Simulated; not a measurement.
## ReCl: single-point calculation

The run: single-point calculation of ReCl (P6₃mc, 4 atoms in the cell). Method and program: DFT PBE, scalar-relativistic, plane waves, PAW.

The structure was made by swapping elements on the sites of another compound; it need not be a known phase.

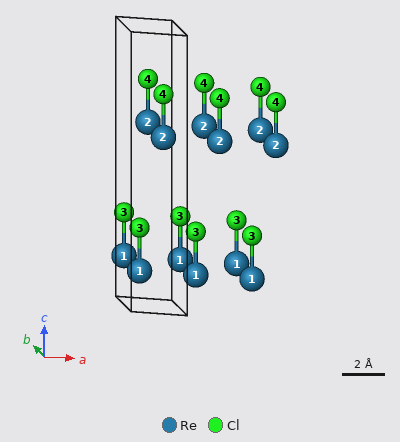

**Figure 1.** The structure (ball-and-stick view of the cell of the calculation, repeated 3 × 2 × 1, seen slightly off an axis; atoms are numbered from 1 in the order of the input).

## Input file
```yaml
crystal:
  lattice:
    - [2.7957999539, 0.0, 0.0]
    - [-1.3978999769, 2.421233784, 0.0]
    - [0.0, 0.0, 13.9968392422]
  atoms:
    - { symbol: Re, position: [0.3333333333, 0.6666666667, 0.1137971549] }
    - { symbol: Re, position: [0.6666666667, 0.3333333333, 0.6137971549] }
    - { symbol: Cl, position: [0.3333333333, 0.6666666667, 0.2683028451] }
    - { symbol: Cl, position: [0.6666666667, 0.3333333333, 0.7683028451] }
basis:
  ecutwfc: 420
kpoints:
  mp_grid: { grid: [18, 18, 4] }
hamiltonian:
  Xc: pbe
scf:
  occupations: { method: gaussian, width: 0.1 }
  max_iter: 80
output:
  forces: true
  eigenvalues: true
  stress: true
```

Run as:
```bash
dft run input.yaml --threads 1 --pin off --max-ram 2560MiB --backend cpu --events-out ev --progress --plain --runs-dir out
```

## Output
```
Error: YAML parse error: error: line 16 column 3: unknown field `Xc`, expected one of xc, dispersion, noncollinear_xc, pseudopotentials, hubbard, deformation_potential_offset, integrals
  --> <input>:16:3
   |
14 |   mp_grid: { grid: [18, 18, 4] }
15 | hamiltonian:
16 |   Xc: pbe
   |   ^ unknown field `Xc`, expected one of xc, dispersion, noncollinear_xc, pseudopotentials, hubbard, deformation_potential_offset, integrals
17 | scf:
18 |   occupations: { method: gaussian, width: 0.1 }
   |
```

## What the run reported

```json
{"quantity": "outcome", "value": "refused by the program"}
{"quantity": "space group (tolerance 0.01 Å)", "value": "P6₃mc (186)"}
{"quantity": "hardware", "value": "1 thread of Arm Neoverse V1, 24 GiB of memory available, shared host"}
```

## Diagnosis

The input was spoiled on purpose: a misspelt key (`hamiltonian.xc`). The program refused the input: “YAML parse error: error: line 16 column 3: unknown field `Xc`, expected one of xc, dispersion, noncollinear_xc, pseudopotentials, hubbard, deformation_potential_offset, integrals --> <input>:16:3 | 14 | mp_grid: { grid: [18, 18, 4] } 15 | hamiltonian: 16 | Xc: pbe | ^ unknown field `Xc`, expected one of xc, …”

Cost: the run behind this (4 atoms in its input) lasted 0.03 s of wall time on one thread of Arm Neoverse V1. The machine was shared, and the program was a development build.
